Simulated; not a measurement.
# CdH2S2: complex band structure, part 3 of 3

Wanted: the relaxed cell of CdH2S2, its band edges and its decay constants. It is built by putting S for O in the CdH2O2 structure of space group C2, with the volume rescaled by atomic radii. The parent structure comes from the Materials Project.

PBE DFT, plane waves, PAW files (the session's first sound run).

So far, gap on path (eV): step 3 (band edges) 1.86.

The structure was built from a prototype and need not be the compound's stable phase.

### 6. Band edges at another level

This step: PBE DFT, plane waves, PAW files, spin-orbit coupling.

The edges again with spin-orbit coupling, at the same atoms.

Input file input.yaml:

```yaml
crystal:
  lattice:
    - [3.6562316896, -2.1027922042, 0.1473906407]
    - [3.6562316896, 2.1027922042, 0.1473906407]
    - [-0.2762543134, 0.0, 6.1691420072]
  atoms:
    - { symbol: Cd, position: [0.0631347772, 0.9368652228, 0.0] }
    - { symbol: H, position: [0.3969469966, 0.2702820394, 0.5768709363] }
    - { symbol: H, position: [0.7297179606, 0.6030530034, 0.4231290637] }
    - { symbol: S, position: [0.3958242443, 0.2694839787, 0.7964137522] }
    - { symbol: S, position: [0.7305160213, 0.6041757557, 0.2035862478] }
kpoints:
  mp_grid: { grid: [8, 8, 4] }
  band_path: { path: [VBM, CBM], npoints: 30 }
scf:
  occupations: { method: fixed }
hamiltonian:
  xc: pbe
  pseudopotentials: { kind: paw_fr }
output:
  eigenvalues: true
magnetization:
  noncollinear: true
  spin_orbit: true
```

Run with:

```bash
$ dft run input.yaml --threads 2 --pin off --max-ram 4096MiB --backend cpu --events-out ev --progress --plain --runs-dir out
```

Numbers of over 12 decimals in the logs are rounded to 6 here.

The log of the run:

```text
[...]
non-collinear run that drives no moment, with spin-orbit: no starting moment large enough to seed its density (crystal.atoms[].spin), no starting occupations that ask for one, no magnetisation constraint and no magnetic field, so the semilocal B_xc is pinned to zero
Crystal: 5 atoms, lattice volume = 95.032 Å³
Basis set: ecut = 420 eV, 1847 PW (Γ)
Bands: 44, of which v1, the nominal top of the filled ones, is band 34 counted from 1 (33 counted from 0)
Symmetry: 2 space group operations + 2 with time reversal
[...]
k-points: 78 of 256 (time reversal used)
Projection manifold: j_resolved (fully-relativistic pseudo-atomic orbitals)
[...]
SCF iter   1: F=—  HF=-10094.903688 eV  |F-HF|=—  |Δ(HF+E_count)|=         —  Δρ=4.98e-2  dr2=1.89e0  dr2_m=0.00e0 (ungated)  ethr=3.10e-3  |M|=0.00e0 ∫|m|=0.00e0 μB  |m|>n=0.0e0 m-floor=0.0e0 τ_xc=0.0e0  β_m=0.30  ⟨swp⟩=5.9  Hψ=14353  notcnv=0  defer=422
[...]
spin=Noncollinear: Resta preconditioning applied to the charge; magnetization (m_x, m_y, m_z) channels mix plain (no charge-response kernel on spin).
SCF iter   2: F=—  HF=-10094.562450 eV  |F-HF|=—  |Δ(HF+E_count)|=   3.41e-1  Δρ=3.22e-2  dr2=8.15e-1  dr2_m=0.00e0 (ungated)  ethr=3.10e-3  |M|=0.00e0 ∫|m|=0.00e0 μB  |m|>n=0.0e0 m-floor=0.0e0 τ_xc=0.0e0  β_m=0.55  ⟨swp⟩=2.4  Hψ=5639  notcnv=0  defer=462
[...]
SCF iter   8: F=-10094.357259 eV  HF=-10094.357259 eV  |F-HF|=2.65e-7  |Δ(HF+E_count)|=   3.07e-6  Δρ=6.18e-6  dr2=6.38e-8  dr2_m=0.00e0 (ungated)  ethr=2.94e-10  |M|=0.00e0 ∫|m|=0.00e0 μB  |m|>n=0.0e0 m-floor=0.0e0 τ_xc=0.0e0  ⟨swp⟩=11.6  Hψ=17937  notcnv=0
SCF 1 converged in 8 iterations: F = -10094.357259 eV  dr2 = 6.38e-8
[...]
SCF converged after 8 iterations
Magnetization: |M| = 0.0000 μB,  M = (+0.0000, +0.0000, +0.0000) μB
Absolute magnetization: 0.0000 μB (∫|m|)
  site 0: m = (+0.0000, +0.0000, +0.0000) μB, |m| = 0.0000 μB  (R = 1.13 Å)
  site 1: m = (+0.0000, +0.0000, +0.0000) μB, |m| = 0.0000 μB  (R = 0.56 Å)
  site 2: m = (+0.0000, +0.0000, +0.0000) μB, |m| = 0.0000 μB  (R = 0.56 Å)
  site 3: m = (+0.0000, +0.0000, +0.0000) μB, |m| = 0.0000 μB  (R = 0.56 Å)
  site 4: m = (+0.0000, +0.0000, +0.0000) μB, |m| = 0.0000 μB  (R = 0.56 Å)
Free energy (F): -10094.357259 eV
[...]
Internal energy: -10094.357259 eV  (E = F + TS)
E sigma→0 (E₀):  -10094.357259 eV
Fermi energy:    3.681428 eV
[...]
--- Band table (eV; the first three rows and the last of 78) ---
  k-point 0: bands = [... 30 lower, 3.2497, 3.2497, 3.2663, 3.2663, 5.5392, 5.5392, 6.9657, 6.9657, ... 6 higher]
  k-point 1: bands = [... 30 lower, 3.2998, 3.2998, 3.3199, 3.3199, 6.0249, 6.0250, 7.1668, 7.1668, ... 6 higher]
  k-point 2: bands = [... 30 lower, 3.3413, 3.3413, 3.3624, 3.3624, 6.7121, 6.7121, 7.3573, 7.3573, ... 6 higher]
  k-point 77: bands = [... 30 lower, 1.8612, 1.8612, 3.4575, 3.4575, 6.9753, 6.9753, 8.1441, 8.1441, ... 6 higher]
```

Elapsed: 4.7 min, on 2 threads of Arm Neoverse N1, shared host; peak memory 0.83 GiB.

This step gave:

| Property | Result |
| --- | --- |
| free energy | -10094.3573 eV |
| direct gap on path | 2.273 eV |

The electronic bands at the labelled points (eV, zero at the Fermi level (highest filled level under fixed occupations); v1 is the highest filled band, c1 the lowest empty one):

| point | v4 | v3 | v2 | v1 | c1 | c2 | c3 | c4 |
| --- | --- | --- | --- | --- | --- | --- | --- | --- |
| VBM | -1.95 | -1.95 | 0.00 | 0.00 | 3.26 | 3.26 | 4.65 | 4.65 |
| CBM | -0.43 | -0.43 | -0.42 | -0.42 | 1.86 | 1.86 | 3.28 | 3.28 |

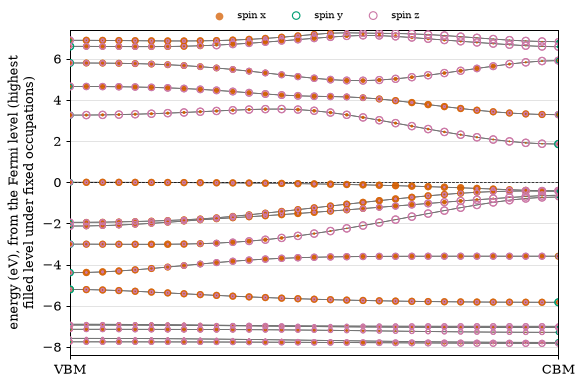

Electronic bands along the path; dots are coloured as in the legend, and their area grows with the weight.

The searched edges give 1.86 eV, as on the mesh.

### 7. Complex bands at another level

This step: PBE DFT, plane waves, PAW files, spin-orbit coupling; complex bands by layer matching along the plane's normal.

The complex bands at that level, over its own gap, at (0, 0) and (0, -0.5).

Input file input.yaml:

```yaml
crystal:
  lattice:
    - [4.205584408, 0.0, 0.0]
    - [2.102792204, 3.659201302, 0.0]
    - [0.0, -0.027540431, 6.175262835]
  atoms:
    - { symbol: Cd, position: [0.0631347772, 0.0, 0.0] }
    - { symbol: H, position: [0.7297179606, 0.667229036, 0.5768709363] }
    - { symbol: H, position: [0.3969469966, 0.332770964, 0.4231290637] }
    - { symbol: S, position: [0.7305160213, 0.665308223, 0.7964137522] }
    - { symbol: S, position: [0.3958242443, 0.334691777, 0.2035862478] }
kpoints:
  mp_grid: { grid: [6, 6, 4] }
scf:
  occupations: { method: fixed }
hamiltonian:
  xc: pbe
  pseudopotentials: { kind: paw_fr }
output:
  eigenvalues: true
  transmission:
    leads: [[0, 0]]
    kpoints: [[0.0, 0.0], [0.0, -0.5]]
    e_range: [-1.0, 2.86]
    de: 0.08
magnetization:
  noncollinear: true
  spin_orbit: true
```

The log of the run:

```text
[...]
Crystal: 5 atoms, lattice volume = 95.032 Å³
Basis set: ecut = 420 eV, 1847 PW (Γ)
Bands: 44, of which v1, the nominal top of the filled ones, is band 34 counted from 1 (33 counted from 0)
Symmetry: 2 space group operations + 2 with time reversal
[...]
k-points: 47 of 144 (time reversal used)
Projection manifold: j_resolved (fully-relativistic pseudo-atomic orbitals)
[...]
SCF iter   1: F=—  HF=-10094.903238 eV  |F-HF|=—  |Δ(HF+E_count)|=         —  Δρ=4.98e-2  dr2=1.89e0  dr2_m=0.00e0 (ungated)  ethr=3.10e-3  |M|=0.00e0 ∫|m|=0.00e0 μB  |m|>n=0.0e0 m-floor=0.0e0 τ_xc=0.0e0  β_m=0.30  ⟨swp⟩=5.9  Hψ=8638  notcnv=0  defer=256
[...]
SCF iter   8: F=-10094.356673 eV  HF=-10094.356673 eV  |F-HF|=2.41e-7  |Δ(HF+E_count)|=   4.49e-6  Δρ=5.76e-6  dr2=5.94e-8  dr2_m=0.00e0 (ungated)  ethr=2.94e-10  |M|=0.00e0 ∫|m|=0.00e0 μB  |m|>n=0.0e0 m-floor=0.0e0 τ_xc=0.0e0  ⟨swp⟩=11.6  Hψ=10521  notcnv=0
SCF 1 converged in 8 iterations: F = -10094.356673 eV  dr2 = 5.94e-8
[...]
transmission: 8 of 16 steps passed
transmission: 16 of 16 steps passed
SCF converged after 8 iterations
Magnetization: |M| = 0.0000 μB,  M = (+0.0000, +0.0000, +0.0000) μB
Absolute magnetization: 0.0000 μB (∫|m|)
  site 0: m = (+0.0000, +0.0000, +0.0000) μB, |m| = 0.0000 μB  (R = 1.13 Å)
  site 1: m = (+0.0000, +0.0000, +0.0000) μB, |m| = 0.0000 μB  (R = 0.56 Å)
  site 2: m = (+0.0000, +0.0000, +0.0000) μB, |m| = 0.0000 μB  (R = 0.56 Å)
  site 3: m = (+0.0000, +0.0000, +0.0000) μB, |m| = 0.0000 μB  (R = 0.56 Å)
  site 4: m = (+0.0000, +0.0000, +0.0000) μB, |m| = 0.0000 μB  (R = 0.56 Å)
Free energy (F): -10094.356673 eV
[...]
Internal energy: -10094.356673 eV  (E = F + TS)
E sigma→0 (E₀):  -10094.356673 eV
Fermi energy:    3.681883 eV
[...]
--- Band table (eV; the first three rows and the last of 47) ---
  k-point 0: bands = [... 30 lower, 3.2502, 3.2502, 3.2667, 3.2667, 5.5394, 5.5394, 6.9659, 6.9659, ... 6 higher]
  k-point 1: bands = [... 30 lower, 3.3002, 3.3003, 3.3203, 3.3203, 6.0251, 6.0251, 7.1670, 7.1670, ... 6 higher]
  k-point 2: bands = [... 30 lower, 3.3418, 3.3418, 3.3628, 3.3628, 6.7122, 6.7122, 7.3575, 7.3575, ... 6 higher]
  k-point 46: bands = [... 30 lower, 2.2136, 2.2136, 3.1002, 3.1002, 7.2835, 7.2836, 8.7113, 8.7113, ... 6 higher]
--- Transmission ---
  basis      : 139 plane waves across, 8 finite elements along
  points     : 2, as listed
[...]
crystal 0  : H2S2Cd1, at the sites [0, 0], period 6.1753 Å: whole cells are its period
[...]
channels       : 0.000000e0 of both spins
[...]
slowest decay  : 0.2991 /Å at (0.0000, 0.0000)
```

Elapsed: 2 min, on 2 threads; peak memory 0.98 GiB; 3.9 min of CPU time.

Numbers from this step:

```
free energy                                               : -10094.3567 eV
Fermi energy                                              : 3.682 eV
level to which the leads are filled                       : 0.9288 eV from the Fermi level
decay constant at the filling level, zone centre          : 0.2991 Å⁻¹
decay constant at the filling level, slowest listed point : 0.2991 Å⁻¹
```

Spin spinor, k parallel (0, 0); values up to 1.5 1/Å, a degenerate pair printed once or twice; energies at which all values exceed this have no row. Table of Im kz of the slowest decaying states by energy, zero at the highest filled level on the SCF mesh:

| energy (eV) | decay 1 (Å⁻¹) | decay 2 (Å⁻¹) | decay 3 (Å⁻¹) | decay 4 (Å⁻¹) |
| --- | --- | --- | --- | --- |
| -1.000 | 0.406 | 0.544 | 0.652 | 0.864 |
| -0.520 | 0.205 | 0.226 | 0.399 | 0.821 |
| -0.040 | 0.380 | 0.494 | 0.511 | 0.774 |
| 0.520 | 0.341 | 0.687 | 0.707 | 0.715 |
| 1.000 | 0.289 | 0.659 | 0.756 | 0.780 |
| 1.480 | 0.202 | 0.596 | 0.791 | 0.821 |
| 1.960 | 0.522 | 0.807 | 0.845 | 0.971 |
| 2.520 | 0.413 | 0.809 | 0.874 | 0.898 |

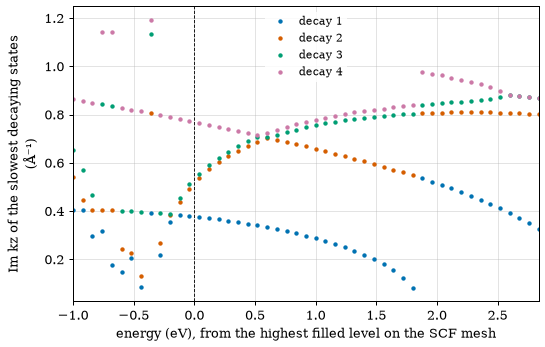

Im kz of the slowest decaying states, plotted against energy.

Spin spinor, k parallel (0, -0.5); values up to 1.5 1/Å, a degenerate pair printed once or twice; energies at which all values exceed this have no row. The Im kz of the slowest decaying states by energy, zero at the highest filled level on the SCF mesh:

| energy (eV) | decay 1 (Å⁻¹) | decay 2 (Å⁻¹) | decay 3 (Å⁻¹) | decay 4 (Å⁻¹) |
| --- | --- | --- | --- | --- |
| -1.000 | 0.367 | 0.367 | 0.389 | 1.11 |
| -0.520 | 0.302 | 0.401 | 0.401 | 1.05 |
| -0.040 | 0.416 | 0.987 | - | - |
| 0.520 | 0.398 | 0.418 | 0.916 | - |
| 1.000 | 0.407 | 0.485 | 0.855 | - |
| 1.480 | 0.386 | 0.532 | 0.791 | - |
| 1.960 | 0.352 | 0.559 | 0.724 | 1.47 |
| 2.520 | 0.288 | 0.572 | 0.637 | 1.43 |

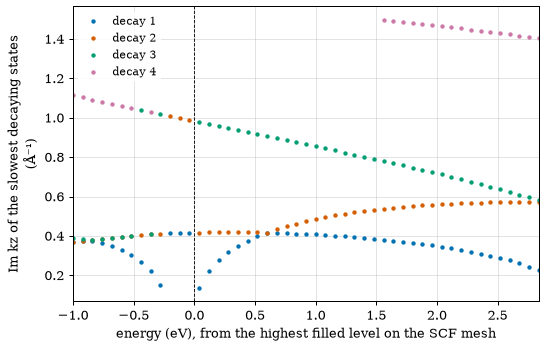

Im kz of the slowest decaying states, plotted against energy.

At the listed wavevectors the last open channel is at -0.04 eV and the next at +1.88 eV on the grid. At +0.92 eV, the grid energy nearest the filling level (the middle of the gap on the SCF mesh), the slowest state at the listed wavevectors decays with κ = 0.299 Å⁻¹, its amplitude falling by e over 3.3 Å; the first such run, plane (001), gave 0.299 Å⁻¹ over as many of its listed wavevectors.

### 8. A check of the settings

This step: PBE DFT, plane waves, PAW files; complex bands by layer matching along the plane's normal; changed: output.transmission.kpoints = null, output.transmission.kmesh = [1, 1], scf.max_iter = 80.

This run repeats an earlier one, its twin (the complex run, plane (001)), with three settings changed (output.transmission.kpoints, scf.max_iter, output.transmission.kmesh; files written aside). The setting was drawn as a possible misstep, on purpose. Where the input is shown as a difference, that is against the step before, not the twin.

input.yaml, the sections that differ from step 7:

```yaml
scf:
  occupations: { method: fixed }
  max_iter: 80
hamiltonian:
  xc: pbe
output:
  eigenvalues: true
  transmission: { leads: [[0, 0]], e_range: [-1.0, 2.86], de: 0.08, kmesh: [1, 1] }
# crystal, kpoints: as in step 7
# magnetization: removed
```

The log of the run:

```text
[...]
Crystal: 5 atoms, lattice volume = 95.032 Å³
Basis set: ecut = 420 eV, 1847 PW (Γ)
Bands: 22, of which v1, the nominal top of the filled ones, is band 17 counted from 1 (16 counted from 0)
Symmetry: 2 space group operations
[...]
k-points: 47 of 144 (time reversal used)
[...]
SCF iter   1: F=—  HF=-10091.659451 eV  |F-HF|=—  |Δ(HF+E_count)|=         —  Δρ=1.31e-3  dr2=1.02e-3  ethr=1.77e-3  ⟨swp⟩=4.8  Hψ=4183  notcnv=0  defer=126
[...]
SCF iter   6: F=-10091.659807 eV  HF=-10091.659807 eV  |F-HF|=4.08e-8  |Δ(HF+E_count)|=   2.89e-7  Δρ=7.71e-6  dr2=5.85e-8  ethr=2.94e-10  ⟨swp⟩=8.3  Hψ=4430  notcnv=0
SCF 1 converged in 6 iterations: F = -10091.659807 eV  dr2 = 5.85e-8
[...]
transmission: 8 of 8 steps passed
SCF converged after 6 iterations
Free energy (F): -10091.659807 eV
[...]
Internal energy: -10091.659807 eV  (E = F + TS)
E sigma→0 (E₀):  -10091.659807 eV
Fermi energy:    3.680524 eV
[...]
--- Band table (eV; the first three rows and the last of 47) ---
  k-point 0: bands = [... 13 lower, 3.0078, 3.0145, 3.2515, 3.2611, 5.5387, 6.9706, 9.5923, 10.3755, ... 1 higher]
  k-point 1: bands = [... 13 lower, 2.9688, 2.9721, 3.3016, 3.3146, 6.0244, 7.1723, 9.3974, 10.1361, ... 1 higher]
  k-point 2: bands = [... 13 lower, 2.9392, 2.9401, 3.3424, 3.3578, 6.7109, 7.3652, 9.0400, 9.1797, ... 1 higher]
  k-point 46: bands = [... 13 lower, 0.3459, 1.7056, 2.2128, 3.0990, 7.2828, 8.7136, 9.1823, 9.9215, ... 1 higher]
--- Transmission ---
  basis      : 139 plane waves across, 8 finite elements along
  points     : 1, standing for a mesh of 1 x 1
[...]
crystal 0  : H2S2Cd1, at the sites [0, 0], period 6.1753 Å: whole cells are its period
[...]
channels       : 0.000000e0 a spin
[...]
slowest decay  : 0.2992 /Å at (0.0000, 0.0000)
```

Run time: 14 s. Hardware: 2 threads; peak memory 0.43 GiB; 27 s of CPU time.

This number moved little. The least decay constant is 0.299 Å⁻¹ against 0.299 Å⁻¹ in the twin: no change within 1 %, at 0.57 times the CPU time.

### 9. Summary of results

```yaml
band_gap: 1.86 eV
least_decay_constant_at_mid_gap_normal_to_001: 0.299 Å⁻¹
least_decay_constant_at_mid_gap_normal_to_100: 0.187 Å⁻¹
least_decay_constant_with_spin_orbit_coupling: 0.299 Å⁻¹
```

What this shows: With PBE, the slowest decay at the wavevectors tried is κ = 0.187 Å⁻¹, normal to (100). Through such a film the transmission near mid-gap falls as exp(−2κd), a factor of ten every 6.1 Å. The decay depends on direction: 1.6 times faster normal to (001). A free electron under a barrier of half the gap would need a mass of 0.14 mₑ to decay at this rate. With spin-orbit coupling the gap goes from 1.86 to 1.86 eV and the decay constant, over the first 2 listed wavevectors, from 0.299 to 0.299 Å⁻¹. The compound is made up by substitution; its stability against other phases and against distortions of the cell's symmetry was not tested. A semilocal functional narrows gaps, so real decay constants are likely larger.

[Logs are printed without paths, hosts, clocks, repeated set-up lines and the standing remarks that a program may print on its own settings, such as how far it seeks lower states.]

[Hosts, paths, dates, database ids (printed as entryN), source tags and the programs' standing remarks are cut or masked in the printed files.]

[New means built here by substitution; the compound itself may be known and measured.]
